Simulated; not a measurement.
```xyz
13

C     0.0734    1.2134   -0.7360
C     0.6234   -0.1951   -0.7891
C     1.0975   -2.8536    0.3220
C     2.5491   -2.7606    0.2756
F     0.0764   -0.8791   -1.8567
N     3.7028   -2.6569    0.2217
Se    0.2186   -1.1679    0.8890
H     0.5453    1.7875    0.0752
H     0.2853    1.7190   -1.6911
H    -1.0168    1.2040   -0.5846
H     1.7179   -0.2083   -0.9150
H     0.7821   -3.6221    1.0425
H     0.6967   -3.1132   -0.6682
```

Geometry: B3LYP/def2-SVP.

Theory: isolated molecule in a Gaussian basis; Kohn-Sham density functional theory, functional PBE0.

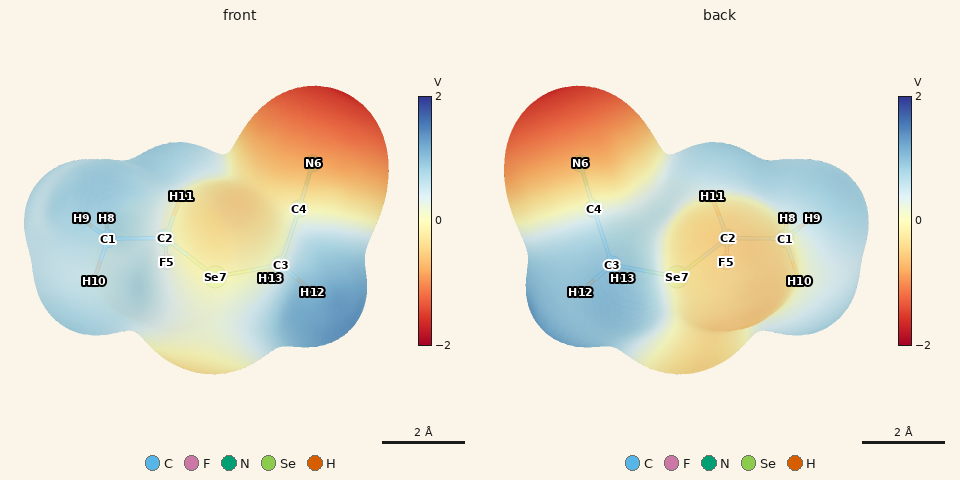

C₄H₆FNSe (SMILES C[C@H](F)[Se]CC#N). The electrostatic potential painted on the density surface at 0.001 e/bohr³, seen from the front and from behind; red is negative and blue positive.

Describe the electrostatic potential map.

The most negative region (about −1.6 V) lies over N6, the most positive (about +1.3 V) over H12. N6 is a likely acceptor of a hydrogen bond.

What dipole moment does the calculation give?

Its dipole moment is 2.98 D.

Time and hardware: the run behind this (13 atoms in its input) took 10 s of wall time on 2 threads of Intel Xeon at 2.7 GHz. Launch command: `dft run input.yaml --threads 2 --pin off --max-ram 5220MiB --events-out events.jsonl --progress --plain --runs-dir runs`. The host was shared with other jobs. The program was a development build.
